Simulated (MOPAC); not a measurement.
# AsBr3 (arsenous tribromide) at PM3

Aim: the vertical ionisation energy of AsBr3 (arsenous tribromide) at PM3, from 2 runs. 

The results are computed with MOPAC 23.2.5.

2 further runs of the same task are left out: 2 set aside as unsound or not needed.

**1. The structure to begin with**

The species is AsBr3 (4 atoms), meant as a singlet with charge 0. SMILES: `Br[As](Br)Br`. The shape was relaxed beforehand at PM3.

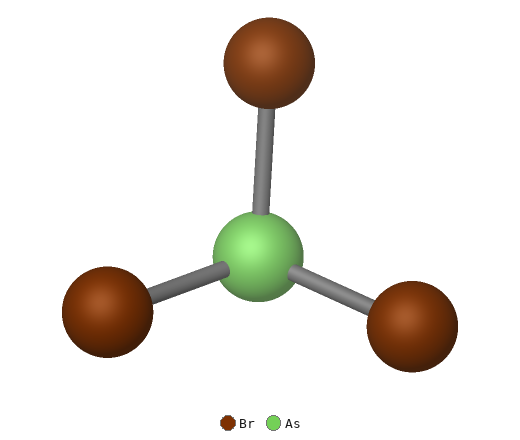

The structure, seen from a chosen angle (bromine brown, arsenic green).

**2. The harmonic vibrations at PM3**

File job.mop:

```
PM3 THERMO CHARGE=0 FORCE AUX(PRECISION=6) THREADS=1
PM3 frequencies

Br 0.774954 1 0.501051 1 1.849490 1
As -0.756638 1 -0.135480 1 0.234166 1
Br 0.392521 1 -1.883964 1 -0.757205 1
Br -0.412720 1 1.528189 1 -1.338896 1
```

Run with:

```sh
$ mopac job.mop
```

job.out (excerpt; [...] marks lines left out):

```text
MOPAC v23.2.5
PM3 CALCULATION RESULTS
[...]
           Empirical Formula: Br3 As  =     4 atoms
      MOLECULAR POINT GROUP   :   C3v
[...]
 DIPOLE           X         Y         Z       TOTAL
 POINT-CHG.     1.324    -1.585     1.976     2.858
 HYBRID        -0.443     0.530    -0.660     0.955
 SUM            0.881    -1.056     1.315     1.903
          GRADIENT NORM =   0.02600
[...]
          ZERO POINT ENERGY       1.395 KCAL/MOL
[...]
 FREQUENCY            74.35         As2 -- Br4         +45.4% ( 96.9%)      0.0%
[...]
 FREQUENCY            99.94         Br1 -- As2         +33.3% ( 90.3%)      0.3%
[...]
 FREQUENCY           231.05         Br1 -- As2         +33.3% ( 68.8%)     59.3%
[...]
 FREQUENCY           248.10         As2 -- Br4         +45.0% ( 86.7%)     89.9%
[...]
   TEMP. (K)   PARTITION FUNCTION   H.O.F.    ENTHALPY  HEAT CAPACITY ENTROPY
                                   KCAL/MOL   CAL/MOLE    CAL/K/MOL  CAL/K/MOL
 298.00  VIB.     0.8764D+02                  2380.6690    11.2059    16.8781
         ROT.     0.4610D+06                   888.2803     2.9808    28.8960
         INT.     0.4040D+08                  3268.9493    14.1867    45.7742
         TRA.     0.5396D+28                  1480.4672     4.9680    43.1325
         TOT.                      -20.266    4749.4164    19.1547    88.9067
 200.00  VIB.     0.2025D+02                  1313.5154    10.4397    12.5458
         ROT.     0.2534D+06                   596.1613     2.9808    27.7074
[...]
           FORCE CONSTANT IN CARTESIAN COORDINATES (Millidynes/A)
    ATOM   CHEMICAL       X               Y               Z
   NUMBER   SYMBOL  FORCE CONSTANT  FORCE CONSTANT  FORCE CONSTANT
      1      Br        1.365008        0.098636        0.094620
      2      As        1.491572        1.456172        1.391314
      3      Br        0.149016        1.314626        0.094621
      4      Br        0.149085        0.167768        1.241410
[...]
 * JOB ENDED NORMALLY *
[...]
```

Wall time 0.04 s (1 thread of Arm Neoverse V1, shared host).

**3. The doublet cation: a single-point energy at PM3**

File asbr3.mop:

```
DISP UHF 1SCF CHARGE=1 PM3 AUX(PRECISION=6) T=10M THREADS=1
AsBr3

Br     0.774954 1     0.501051 1     1.849490 1
As    -0.756638 1    -0.135480 1     0.234166 1
Br     0.392521 1    -1.883964 1    -0.757205 1
Br    -0.412720 1     1.528189 1    -1.338896 1
```

Run with:

```sh
$ mopac asbr3.mop
```

asbr3.out (excerpt; [...] marks lines left out):

```text
MOPAC v23.2.5
PM3 CALCULATION RESULTS
[...]
           Empirical Formula: Br3 As  =     4 atoms
      MOLECULAR POINT GROUP   :   C3v
[...]
     SCF FIELD WAS ACHIEVED
[...]
                              SUM =        232.79267 KCAL/MOL = FINAL HEAT OF FORMATION
          TOTAL ENERGY            =      -1176.77135 EV
          ELECTRONIC ENERGY       =      -2332.79576 EV
          CORE-CORE REPULSION     =       1156.02441 EV
          COSMO AREA              =        142.75 SQUARE ANGSTROMS
          COSMO VOLUME            =        139.45 CUBIC ANGSTROMS
          IONIZATION POTENTIAL    =         16.473105 EV
          ALPHA SOMO LUMO (EV)    =        -16.473 -8.669
          BETA  SOMO LUMO (EV)    =        -16.786-10.651
          NO. OF ALPHA ELECTRONS  =         13
          NO. OF BETA  ELECTRONS  =         12
          MOLECULAR WEIGHT        =        314.6336         POINT GROUP:  C3v
[...]
                             CARTESIAN COORDINATES
   1   Br        0.774954000     0.501051000     1.849490000
   2   As       -0.756638000    -0.135480000     0.234166000
   3   Br        0.392521000    -1.883964000    -0.757205000
   4   Br       -0.412720000     1.528189000    -1.338896000
           Empirical Formula: Br3 As  =     4 atoms
      MOLECULAR POINT GROUP   :   C3v
[...]
              NET ATOMIC CHARGES AND DIPOLE CONTRIBUTIONS
  ATOM NO.   TYPE          CHARGE      No. of ELECS.   s-Pop       p-Pop
    1         Br           0.118475        6.8815     1.96150     4.92003
    2         As           0.644757        4.3552     1.78612     2.56913
    3         Br           0.118418        6.8816     1.96150     4.92008
    4         Br           0.118349        6.8817     1.96150     4.92016
 DIPOLE           X         Y         Z       TOTAL
 POINT-CHG.    -1.969    -0.360     0.619     2.095
 HYBRID         0.150     0.028    -0.047     0.160
 SUM           -1.818    -0.332     0.572     1.935
[...]
                    (S**2)  =    0.812015
[...]
 * JOB ENDED NORMALLY *
[...]
```

Wall time 0.02 s (1 thread of Arm Neoverse V1, shared host).

**4. Outcome**

Level: PM3.

| quantity | value |
| --- | --- |
| run 2, PM3: heat of formation | -20.3 kcal/mol |
| run 2, PM3: lowest harmonic wavenumber | 74 cm⁻¹ |
| run 2, PM3: highest harmonic wavenumber | 248 cm⁻¹ |
| run 2, PM3: zero-point energy | 5.8 kJ/mol |
| doublet cation: total energy | -43.24555 Eh |
| doublet cation: HOMO energy (over α and β) | -16.47 eV |
| doublet cation: heat of formation | 232.8 kcal/mol |
| doublet cation: ⟨S²⟩ | 0.812 |
| vertical ionisation energy (to the doublet cation) | 10.974 eV |

**Reading.** Removing an electron at fixed nuclei costs 10.97 eV (253 kcal/mol). All 6 modes (run 2, PM3) are real, so the shape is a minimum at this level.
